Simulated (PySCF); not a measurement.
# C22H10N2: NMR shifts, electronic excitations, part 2 of 2

PySCF 2.14.0. Atoms count from 0.

### 4 Electronic excitations: TDDFT BLYP/def2-SVP

The job: settings as JSON, then the geometry in Å.

```
{"job": {"kind": "uv", "basis": "def2-SVP", "grid": 1, "kgrid": 0, "vcut": 0.3, "nstates": 10, "ntriplets": 0, "tda": false, "delta": [], "pop": false, "xc": "BLYP"}, "charge": 0, "multiplicity": 1}
N      7.293269     1.448694     0.056096
C      6.347661     0.799352     0.047205
C      5.187480    -0.005179     0.036391
C      5.324428    -1.397104     0.016553
C      4.209669    -2.215096     0.004904
C      2.950833    -1.628898     0.013791
C      2.815079    -0.213056     0.034423
C      3.923477     0.601212     0.045351
C      1.391942     0.082178     0.039072
C      0.713774     1.257251     0.056520
C     -0.706385     1.202657     0.055850
C     -1.392313    -0.080779     0.036688
C     -0.714130    -1.255849     0.019225
C      0.705909    -1.201200     0.020203
C      1.640532    -2.210170     0.005222
C     -2.815584     0.214291     0.040758
C     -3.923815    -0.600137     0.028696
C     -5.187950     0.005950     0.037501
C     -6.347917    -0.798883     0.025589
N     -7.293287    -1.448405     0.015986
C     -5.325064     1.397854     0.058054
C     -4.210554     2.216089     0.070521
C     -2.951500     1.630141     0.061922
C     -1.641138     2.211423     0.071075
H      6.316958    -1.822525     0.010204
H      4.320605    -3.288652    -0.010796
H      3.842856     1.678285     0.060523
H      1.217719     2.212724     0.070870
H     -1.218264    -2.211230     0.005014
H      1.439767    -3.266115    -0.010383
H     -3.842797    -1.677188     0.012997
H     -6.317653     1.823032     0.064017
H     -4.321550     3.289659     0.086824
H     -1.440126     3.267426     0.086905
```

Method: TDDFT BLYP/def2-SVP, vertical, gas phase, core orbitals frozen in the response, virtual orbitals cut by energy.

Output:

```text
start: PBE on a coarse grid of 30562 points
cycle   1  E = -951.6259492947  dE =  4.113e+00  |g| = 7.603e-01  |ddm| = 9.105e+00
cycle   2  E = -951.1896652585  dE =  4.363e-01  |g| = 1.569e+00  |ddm| = 2.722e+00
cycle   3  E = -951.7050941505  dE = -5.154e-01  |g| = 5.790e-01  |ddm| = 1.857e+00
cycle   4  E = -951.7862624654  dE = -8.117e-02  |g| = 9.285e-02  |ddm| = 6.569e-01
cycle   5  E = -951.7877772465  dE = -1.515e-03  |g| = 5.482e-02  |ddm| = 2.235e-01
cycle   6  E = -951.7885524157  dE = -7.752e-04  |g| = 2.124e-02  |ddm| = 9.560e-02
cycle   7  E = -951.7886791798  dE = -1.268e-04  |g| = 9.129e-03  |ddm| = 4.136e-02
final grid: 136577 points
cycle   8  E = -952.7786296818  dE = -2.932e-03  |g| = 5.916e-02  |ddm| = 1.458e+00
cycle   9  E = -952.7667439109  dE =  1.189e-02  |g| = 2.069e-01  |ddm| = 3.492e-01
cycle  10  E = -952.7785146469  dE = -1.177e-02  |g| = 5.399e-02  |ddm| = 2.832e-01
cycle  11  E = -952.7794825130  dE = -9.679e-04  |g| = 2.202e-02  |ddm| = 1.029e-01
cycle  12  E = -952.7796374452  dE = -1.549e-04  |g| = 6.860e-03  |ddm| = 3.274e-02
cycle  13  E = -952.7796507566  dE = -1.331e-05  |g| = 1.740e-03  |ddm| = 9.463e-03
cycle  14  E = -952.7796518125  dE = -1.056e-06  |g| = 6.712e-04  |ddm| = 3.265e-03
cycle  15  E = -952.7796517579  dE =  5.466e-08  |g| = 1.679e-04  |ddm| = 1.043e-03
cycle  16  E = -952.7796507801  dE =  9.778e-07  |g| = 9.205e-05  |ddm| = 3.861e-04
converged SCF energy = -952.7796507801

Static polarisability (au): isotropic 327.848, principal 66.123 238.584 678.837

Singlet excitations
state   eV       nm        f      main configurations
  1   1.7514    707.9   0.00000   H-1->L 0.99
  2   2.2220    558.0   0.42849   H->L 0.85, H-1->L+1 0.10
  3   2.9657    418.1   0.00000   H-2->L 0.87, H->L+2 0.09
  4   2.9902    414.6   0.01851   H-3->L 0.87
  5   3.1119    398.4   0.00000   H->L+1 0.95
  6   3.5186    352.4   0.01790   H-4->L 0.73, H->L+3 0.17
  7   3.8445    322.5   1.07227   H-1->L+1 0.56, H-1->L+2 0.21, H->L 0.08
  8   3.8546    321.7   0.00002   H->L+2 0.65, H-1->L+3 0.26
  9   3.9327    315.3   0.00000   H-5->L 0.88
 10   3.9493    313.9   0.00000   H-6->L 1.00
```

It took 28 s on 1 thread of Intel Xeon 6975P-C, shared host; peak memory 0.6 GiB.

The orbitals next to the gap, with their largest atomic shares:

| orbital | eV | atoms |
| --- | --- | --- |
| HOMO−4 | -7.24 | C16 13 %, C7 13 %, C14 8 % |
| HOMO−3 | -6.74 | C3 14 %, C20 14 %, C15 9 % |
| HOMO−2 | -6.68 | C7 12 %, C16 12 %, C9 8 % |
| HOMO−1 | -5.58 | C8 10 %, C11 10 %, C3 8 % |
| HOMO | -5.38 | C14 16 %, C23 16 %, C2 6 % |
| LUMO | -3.98 | C14 16 %, C23 16 %, C9 8 % |
| LUMO+1 | -2.42 | C9 11 %, C12 11 %, C7 10 % |
| LUMO+2 | -1.83 | C22 9 %, C5 9 %, C17 8 % |
| LUMO+3 | -1.60 | C7 16 %, C16 16 %, C21 6 % |

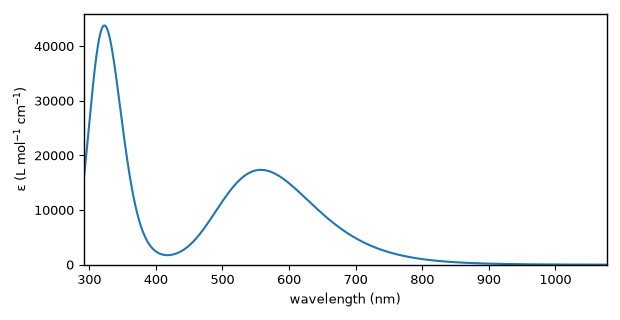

Absorption spectrum: each of the 10 states is a Gaussian band of 0.4 eV half-width at 1/e. Beyond the last state computed it falls off for lack of states.

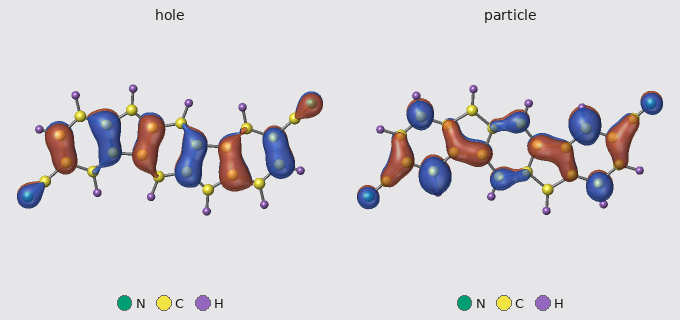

Leading natural transition orbitals of singlet state 7: the electron leaves the hole (left) for the particle orbital (right).

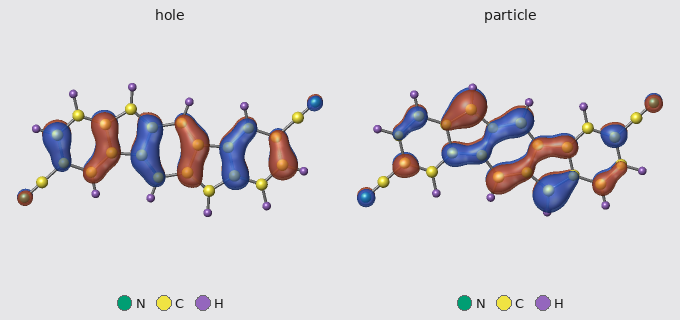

Leading natural transition orbitals of singlet state 1: the electron leaves the hole (left) for the particle orbital (right).

Ground-state properties from the same run:

| property | computed |
| --- | --- |
| dipole moment (D) | 0.00 |
| polarisability (Å³) | 48.58 |
| HOMO–LUMO gap (eV) | 1.40 |
| −ε(HOMO) (eV) | 5.38 |

Orbitals, density, ELF and potential are computed afterwards from the orbital file.

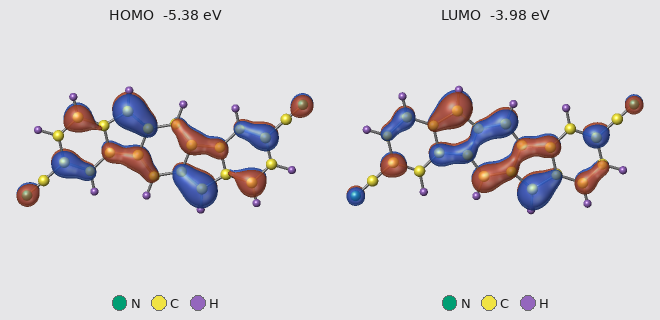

BLYP/def2-SVP orbitals near the gap, drawn at the value that encloses 70 % of each; the two colours are the two signs.

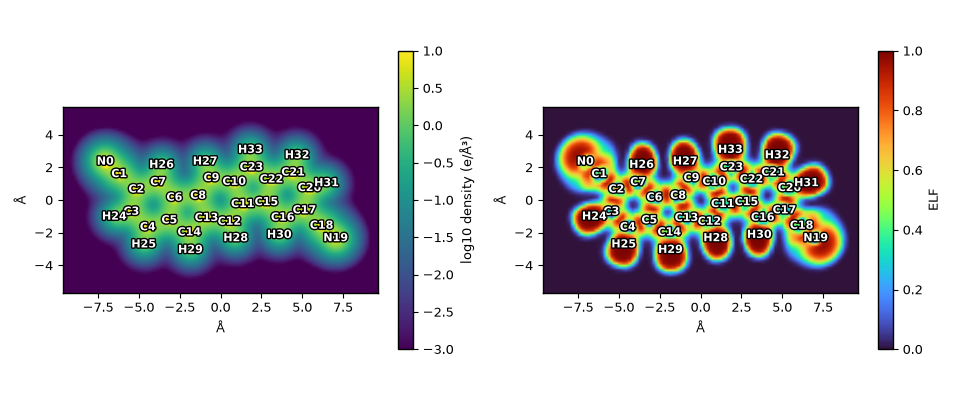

Density (left) and ELF (right) in a plane through or near 34 of the atoms.

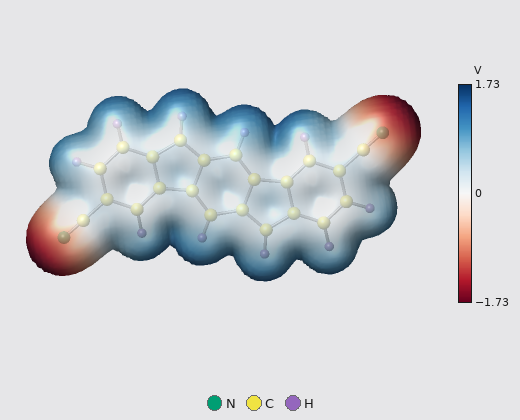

The potential that a unit positive charge feels on the 0.002 e/bohr³ surface, from -1.73 V near N0 to 1.32 V near H28.

### 5 Electronic excitations: TPSS/cc-pVDZ

Settings changed since step 4:

```diff
@@ -1,2 +1,2 @@
-{"job": {"kind": "uv", "basis": "def2-SVP", "grid": 1, "kgrid": 0, "vcut": 0.3, "nstates": 10, "ntriplets": 0, "tda": false, "delta": [], "pop": false, "xc": "BLYP"}, "charge": 0, "multiplicity": 1}
+{"job": {"kind": "uv", "basis": "cc-pVDZ", "grid": 1, "kgrid": 1, "vcut": null, "nstates": 10, "ntriplets": 0, "tda": false, "delta": ["ip_vertical"], "pop": false, "xc": "TPSS", "max_iter": 3, "scf": {"max_cycle": 57}}, "charge": 0, "multiplicity": 1}
 N      7.293269     1.448694     0.056096
```

With the program's defaults for keys left out, this is: TPSS/cc-pVDZ.

Output:

```text
NotImplementedError: meta-GGA kernel
```

Wall time 85 s (1 thread of Intel Xeon 6975P-C, shared host); peak memory 0.66 GiB.

**What went wrong.** This response code has no terms for the kinetic-energy density, so it refuses meta-GGA functionals here. Cure: take a GGA or a hybrid, or another code.

### 6 Electronic excitations: TDA PBE0/def2-SVP

Settings changed since step 5:

```diff
@@ -1,2 +1,2 @@
-{"job": {"kind": "uv", "basis": "cc-pVDZ", "grid": 1, "kgrid": 1, "vcut": null, "nstates": 10, "ntriplets": 0, "tda": false, "delta": ["ip_vertical"], "pop": false, "xc": "TPSS", "max_iter": 3, "scf": {"max_cycle": 57}}, "charge": 0, "multiplicity": 1}
+{"job": {"kind": "uv", "basis": "def2-SVP", "grid": 1, "kgrid": 1, "vcut": 0.3, "nstates": 1, "ntriplets": 0, "tda": true, "delta": [], "pop": false, "xc": "PBE0"}, "charge": 0, "multiplicity": 1}
 N      7.293269     1.448694     0.056096
```

Method: TDA PBE0/def2-SVP, vertical, gas phase, core orbitals frozen in the response, virtual orbitals cut by energy.

Output:

```text
start: PBE on a coarse grid of 30562 points
cycle   1  E = -951.6259492947  dE =  4.113e+00  |g| = 7.603e-01  |ddm| = 9.105e+00
cycle   2  E = -951.1896652585  dE =  4.363e-01  |g| = 1.569e+00  |ddm| = 2.722e+00
cycle   3  E = -951.7050941505  dE = -5.154e-01  |g| = 5.790e-01  |ddm| = 1.857e+00
cycle   4  E = -951.7862624654  dE = -8.117e-02  |g| = 9.285e-02  |ddm| = 6.569e-01
cycle   5  E = -951.7877772465  dE = -1.515e-03  |g| = 5.482e-02  |ddm| = 2.235e-01
cycle   6  E = -951.7885524157  dE = -7.752e-04  |g| = 2.124e-02  |ddm| = 9.560e-02
cycle   7  E = -951.7886791798  dE = -1.268e-04  |g| = 9.129e-03  |ddm| = 4.136e-02
final grid: 136577 points
cycle   8  E = -952.0356469696  dE = -1.138e-02  |g| = 5.306e-02  |ddm| = 1.640e+00
cycle   9  E = -952.0347631497  dE =  8.838e-04  |g| = 7.909e-02  |ddm| = 1.709e-01
cycle  10  E = -952.0363056967  dE = -1.543e-03  |g| = 3.014e-02  |ddm| = 1.230e-01
cycle  11  E = -952.0365345353  dE = -2.288e-04  |g| = 1.002e-02  |ddm| = 4.330e-02
cycle  12  E = -952.0365645895  dE = -3.005e-05  |g| = 3.252e-03  |ddm| = 1.678e-02
cycle  13  E = -952.0365675750  dE = -2.986e-06  |g| = 1.376e-03  |ddm| = 5.848e-03
cycle  14  E = -952.0365674512  dE =  1.238e-07  |g| = 7.440e-04  |ddm| = 2.518e-03
cycle  15  E = -952.0365688877  dE = -1.437e-06  |g| = 1.758e-04  |ddm| = 1.221e-03
cycle  16  E = -952.0365707423  dE = -1.855e-06  |g| = 8.297e-05  |ddm| = 4.742e-04
converged SCF energy = -952.0365707423

Static polarisability (au): isotropic 304.097, principal 55.113 229.569 627.610

Singlet excitations
state   eV       nm        f      main configurations
  1   2.0978    591.0   0.00000   H-1->L 0.98
```

Wall time 35 s (1 thread of Intel Xeon 6975P-C, shared host); peak memory 0.6 GiB.

### 7 Summary of results

This closing draws on all 2 parts.

| quantity | value |
| --- | --- |
| ¹³C shifts against TMS (PBE/pcseg-1, means over atoms taken as alike) | 150.6, 145.9, 145.2, 144.8, 140.9, 135.3, 127.4, 126.8, 126.1, 117.6, 116.7 ppm |
| ¹H shifts against TMS (PBE/pcseg-1, means over atoms taken as alike) | 7.27, 7.12, 6.97, 6.94, 6.60 ppm |
| ¹⁵N shifts against NH3 (PBE/pcseg-1, means over atoms taken as alike) | 294.6 ppm |
| lowest singlet (BLYP/def2-SVP) | 1.75 eV (708 nm), f = 0.000 |
| brightest single state of those computed | state 7, 3.84 eV, f = 1.072 |
| surface potential, least and greatest | -1.73 V and 1.32 V |
| runs | 2 failed, 0 ended on unsound input |

In words: At PBE/pcseg-1: The largest span, 384 ppm, is at N0, N19, where the paramagnetic term is -362 ppm. NICS(1)zz of 16 ppm above the planar ring from C5 marks a paratropic (antiaromatic) ring current. The lowest singlet, at 1.75 eV, is HOMO−1→LUMO 0.99 and is dark; of the 10 states computed, the strongest absorption comes from state 7 at 3.84 eV. State 2 absorbs in the visible (558 nm). At BLYP/def2-SVP, counted by nearest atom on the grid, the HOMO lies on C14, C23 about 14 % each; 4 C atoms about 6 % each, the LUMO on C14, C23 about 14 % each; C9, C12 about 7 % each.
